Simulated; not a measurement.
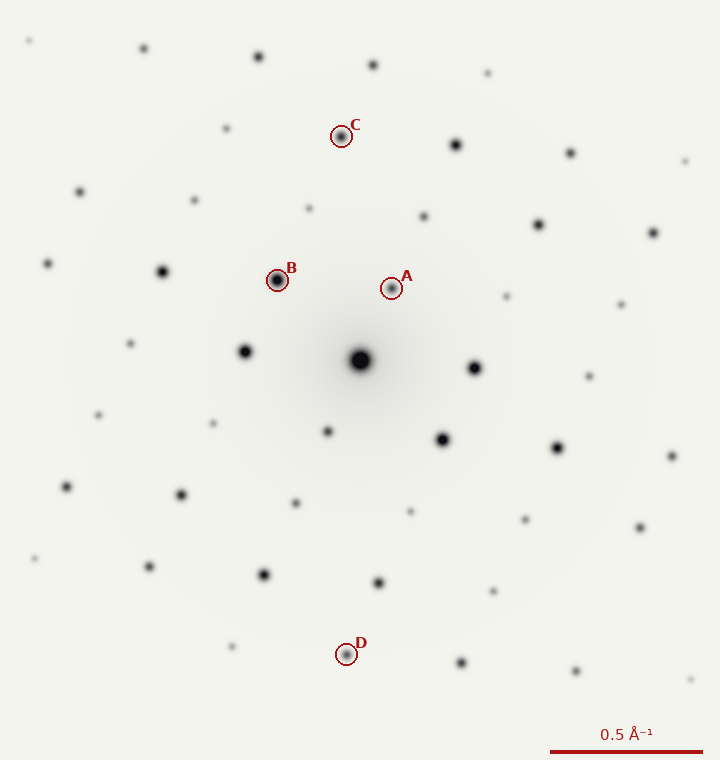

Computed electron diffraction pattern, 200 kV, single scattering only, B = 0.8 Å². The zone axis points towards the electron source and the pattern is seen from the source side.

CmGeAu, space group P-6m2 (No. 187), a = 4.460 Å, c = 3.606 Å (hexagonal axes). Structure: the geometry relaxed at fixed volume with DFT PBEsol, scalar-relativistic, plane waves, PAW; the starting structure was generated, so it need not be a known form of this composition.

```cif
data_structure
_symmetry_space_group_name_H-M 'P-6m2'
_symmetry_Int_Tables_number 187
_cell_length_a 4.4597
_cell_length_b 4.4597
_cell_length_c 3.6057
_cell_angle_alpha 90.000
_cell_angle_beta 90.000
_cell_angle_gamma 120.000
_cell_volume 62.11
loop_
_atom_site_label
_atom_site_type_symbol
_atom_site_symmetry_multiplicity
_atom_site_Wyckoff_symbol
_atom_site_fract_x
_atom_site_fract_y
_atom_site_fract_z
_atom_site_occupancy
Cm1 Cm 1 a 0.00000 0.00000 0.00000 1
Au1 Au 1 f 0.66667 0.33333 0.50000 1
Ge1 Ge 1 d 0.33333 0.66667 0.50000 1
```

Spot A is indexed 0 -1 0 and spot B 1 -1 -1.

**Give hkl for C, D.**

C = 2A + B = 1 -3 -1 (d = 1.353 Å). D = −3A − B = -1 4 1 (d = 1.027 Å).

**Give [uvw].**

The cross product of A and B is parallel to [101]; every spot obeys hu + kv + lw = 0.

Time and hardware: a run of the PBEsol fixed-volume relaxation behind this (3 atoms in its input) needed 25 s on 4 threads of Arm Neoverse V1, with a peak memory of 0.59 GiB. The command was `dft run input.yaml --threads 4 --pin off --max-ram 4096MiB --backend cpu --events-out ev --progress --plain --runs-dir out`. The host was shared with other jobs. The program was a development build.
